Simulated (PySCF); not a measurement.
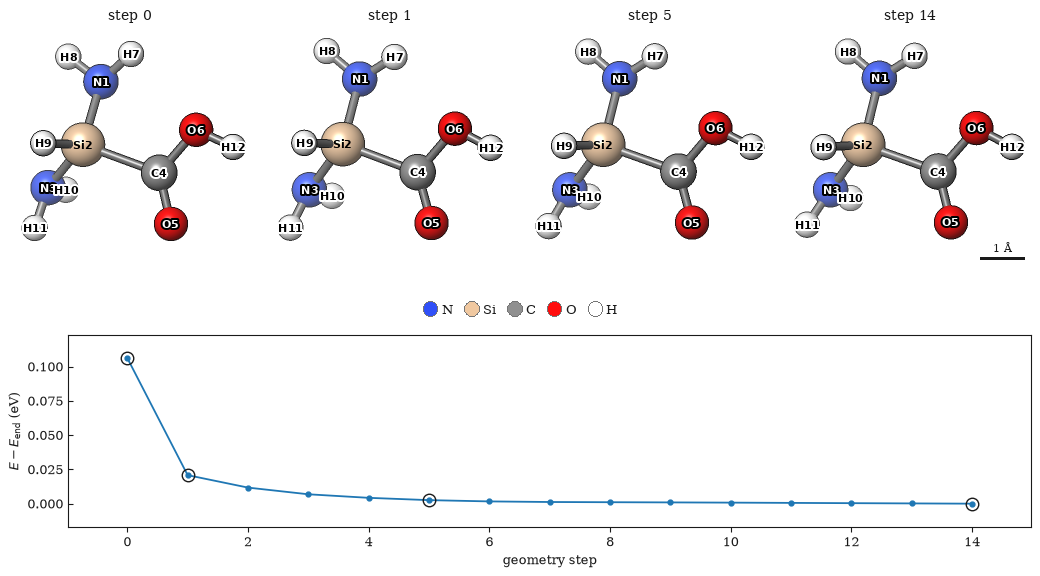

Frames of a relaxation of CH$_{6}$N$_{2}$O$_{2}$Si, marked on the history of the run. A ball-and-stick model, seen at a tilt.

The start comes from GFN2-xTB. Its atoms were then displaced at random by about 0.01 Å.

These are results of PySCF 2.14.0, density-fitted response routines, PBE0-D3(BJ)/def2-SVP geometry optimisation, gas phase, not measurements. 

Question: Describe the path.

Answer: The energy falls by 0.106 eV in 14 geometry steps. H10 moves most after the best rigid fit: 0.22 Å. Largest moves by element: H 0.22 Å, N 0.10 Å, O 0.05 Å, C 0.04 Å, Si 0.04 Å. Among the contacts that change: Si2–C4 1.959 → 1.931 Å, N3–H10 0.988 → 1.014 Å, C4–O6 1.324 → 1.349 Å, N1–Si2 1.694 → 1.716 Å. Among the angles between lasting bonds that change: H7–N1–H8 107.7° → 112.5°, N1–Si2–N3 105.6° → 110.0°, Si2–N1–H8 119.1° → 122.3°. From step 0 to 1: H atoms move most (0.20 Å), energy −0.085 eV. From step 1 to 5: H10 moves most (0.09 Å), energy −0.018 eV. From step 5 to 14: O5 moves most (0.07 Å), energy −0.003 eV.

The PBE0-D3(BJ)/def2-SVP geometry optimisation behind this (12 atoms in its input) needed 69 s on one thread of Arm Neoverse V2, with a peak memory of 0.5 GiB. The host was shared with other jobs.
